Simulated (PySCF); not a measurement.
## C5O7Th: single-point calculation

System: C5O7Th (Th(O)2(CO)5).
Method: RKS r2SCAN, Th Stuttgart RSC 1997 with ECP60, O def2-SVP, C def2-SVP; non-relativistic Hamiltonian with a scalar-relativistic core potential; density fitting (PySCF 2.14.0).

It belongs to a series of runs on one base structure; here: all atoms moved at random, sigma 0.1 A.

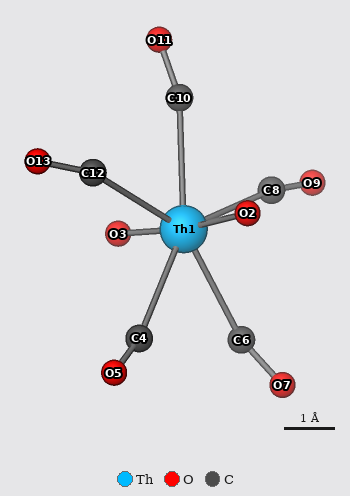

Figure 1. The structure (ball-and-stick view, seen at a tilt; atoms are numbered from 1 in the order of the input). Sticks mark near contacts.

Input:
```python
mol = gto.M(atom='''
Th    -0.05614     0.09951    -0.09732
O     -0.00097     0.06661     1.79982
O     -0.36148     0.04386    -2.07923
C      2.77727     0.15985    -0.09236
O      3.93400    -0.13454    -0.00250
C      0.85820     2.57945    -0.21298
O      1.29087     3.65709     0.21279
C     -2.21032     1.57296     0.09760
O     -3.10190     2.44208     0.07937
C     -2.16273    -1.50987     0.21938
O     -3.09229    -2.34605    -0.05864
C      0.81189    -2.75885     0.24785
O      1.31362    -3.87212    -0.11379''',
    basis={'Th': 'Stuttgart RSC 1997', 'O': 'def2-SVP', 'C': 'def2-SVP'},
    ecp={'Th': 'Stuttgart RSC 1997'},
    charge=0, spin=0)
mf = dft.RKS(mol, xc='R2SCAN')
mf.grids.atom_grid = (50, 194)  # f atoms: at least (60, 302), unpruned
mf = mf.density_fit()  # Th AutoAux, O def2-universal-JKFIT, C def2-universal-JKFIT
mf.conv_tol = 1e-08; mf.max_cycle = 55
mf.kernel(dm0)
```

The script is an equivalent of the set-up of the self-consistent field. The run itself was carried out by a driver, which started from the orbitals of the step before it where there was one and computed the further properties.

Run on 4 threads of Arm Neoverse V1, 24 GiB of memory available, shared host.

Launch command:
```bash
OMP_NUM_THREADS=4 python <driver script>
```

The program's output:
```
init E= -1122.34798669621
  HOMO = -0.469948358614725  LUMO = -0.466722258597798  gap/eV = 0.08779
cycle= 1 E= -1119.66824664999  delta_E= 2.68  |g|=  3.5  |ddm|= 3.74
  HOMO = -0.349511147027954  LUMO = -0.317678560909769  gap/eV = 0.86621
cycle= 2 E= -1008.83736765254  delta_E=  111  |g|= 19.7  |ddm|= 10.6
  HOMO = -0.156445699297735  LUMO = -0.149232366367892  gap/eV = 0.19628
cycle= 3 E= -1100.39423727173  delta_E= -91.6  |g|=  7.4  |ddm|= 7.55
  HOMO = -0.219716476319245  LUMO = -0.197576344586485  gap/eV = 0.60246
cycle= 4 E= -1121.65499731987  delta_E= -21.3  |g|= 2.99  |ddm|= 6.26
  HOMO = -0.217529815786299  LUMO = -0.208797117802081  gap/eV = 0.23763
cycle= 5 E= -1116.36253706936  delta_E= 5.29  |g|= 4.72  |ddm|= 4.09
  HOMO = -0.247455672044627  LUMO = -0.159405499775613  gap/eV = 2.39597
cycle= 6 E= -1123.70025916415  delta_E= -7.34  |g|= 0.697  |ddm|= 3.12
  HOMO = -0.188455480431118  LUMO = -0.169235485496157  gap/eV = 0.52300
cycle= 7 E= -1119.98646377645  delta_E= 3.71  |g|= 3.73  |ddm|= 3.07
  HOMO = -0.208910011205287  LUMO = -0.186064341213355  gap/eV = 0.62166
cycle= 8 E= -1123.6566770792  delta_E= -3.67  |g|= 0.987  |ddm|=  2.7
  HOMO = -0.195587341297074  LUMO = -0.190301029652428  gap/eV = 0.14385
cycle= 9 E= -1123.15302423445  delta_E= 0.504  |g|= 1.42  |ddm|= 2.25
  HOMO = -0.201469397387662  LUMO = -0.180846913780143  gap/eV = 0.56117
cycle= 10 E= -1123.84903042383  delta_E= -0.696  |g|= 0.185  |ddm|= 2.17
  HOMO = -0.193168160467787  LUMO = -0.187992574852254  gap/eV = 0.14083
cycle= 11 E= -1123.83696990098  delta_E= 0.0121  |g|= 0.283  |ddm|= 0.632
  HOMO = -0.192434278270288  LUMO = -0.181550748158465  gap/eV = 0.29616
cycle= 12 E= -1123.85635243909  delta_E= -0.0194  |g|= 0.0906  |ddm|= 0.53
  HOMO = -0.194411623915824  LUMO = -0.181612452397289  gap/eV = 0.34828
cycle= 13 E= -1123.85769547447  delta_E= -0.00134  |g|= 0.0468  |ddm|= 0.115
  HOMO = -0.194293736106102  LUMO = -0.182551154686841  gap/eV = 0.31953
cycle= 14 E= -1123.85817705171  delta_E= -0.000482  |g|= 0.0181  |ddm|= 0.0514
  HOMO = -0.193715447597643  LUMO = -0.182891458790115  gap/eV = 0.29454
cycle= 15 E= -1123.85825678641  delta_E= -7.97e-05  |g|= 0.00843  |ddm|= 0.0276
  HOMO = -0.193805013743847  LUMO = -0.182848674452465  gap/eV = 0.29814
cycle= 16 E= -1123.85826955414  delta_E= -1.28e-05  |g|= 0.00349  |ddm|= 0.00861
  HOMO = -0.193799687030019  LUMO = -0.182908118991741  gap/eV = 0.29637
cycle= 17 E= -1123.85826926929  delta_E= 2.85e-07  |g|= 0.00354  |ddm|= 0.00477
  HOMO = -0.193824722920949  LUMO = -0.182905833400531  gap/eV = 0.29712
cycle= 18 E= -1123.85827190552  delta_E= -2.64e-06  |g|= 0.000741  |ddm|= 0.00322
  HOMO = -0.193806897528469  LUMO = -0.182895339167124  gap/eV = 0.29692
cycle= 19 E= -1123.8582719808  delta_E= -7.53e-08  |g|= 0.000492  |ddm|= 0.00111
  HOMO = -0.193821044387528  LUMO = -0.182892216610489  gap/eV = 0.29739
cycle= 20 E= -1123.85827203546  delta_E= -5.47e-08  |g|= 9.78e-05  |ddm|= 0.000634
  HOMO = -0.193817871504319  LUMO = -0.182890870822035  gap/eV = 0.29734
cycle= 21 E= -1123.85827203727  delta_E= -1.8e-09  |g|= 5.57e-05  |ddm|= 0.00016
  HOMO = -0.193817668321434  LUMO = -0.182891694569959  gap/eV = 0.29731
```

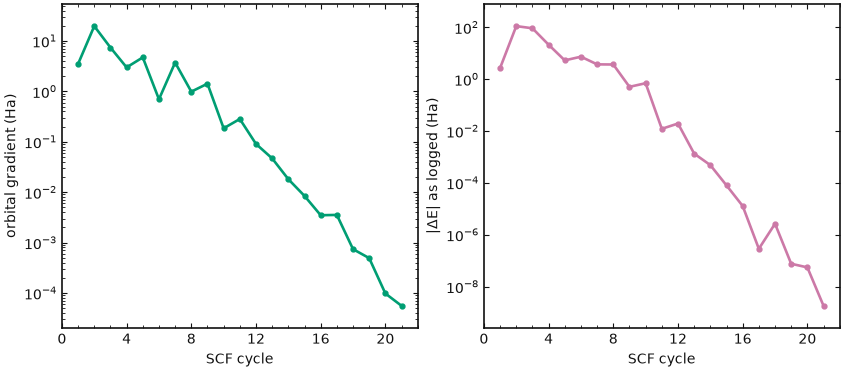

Figure 2. Convergence of the self-consistent field: orbital gradient and size of the energy change against the SCF cycle. The residual falls unevenly and jumps up by a factor of two or more 2 times on the way down.

```
Extra cycle  E= -1123.85827203016  delta_E= 7.1e-09  |g|= 0.000193  |ddm|= 0.000188
converged SCF energy = -1123.85827203016
```

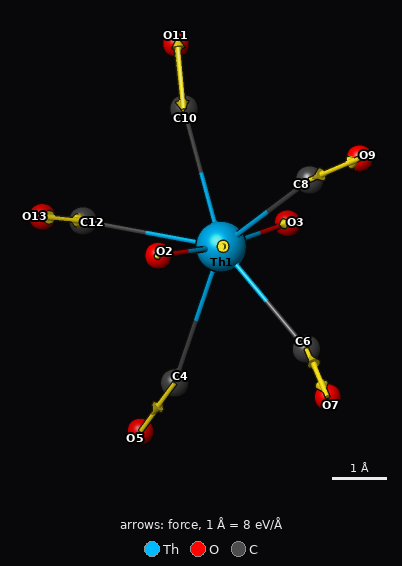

Figure 3. Forces on the atoms as yellow arrows (ball-and-stick view, seen at a tilt; atoms are numbered from 1 in the order of the input). The largest act on C10 (11.58 eV/Å); O13 (11.13 eV/Å); O11 (11.07 eV/Å); C12 (11.03 eV/Å), among others. The geometry is not a stationary point of this energy.

Key numbers:

| quantity | value |
| --- | --- |
| outcome | converged |
| total energy | −1123.858272 hartree |
| HOMO | −5.27 eV |
| LUMO | −4.98 eV |
| largest force (length of the vector) | 11.582 eV/Å |
| dipole moment | 1.69 D |
| wall time | 44 s (CPU time 3 min) |
| peak memory | 5 GiB |
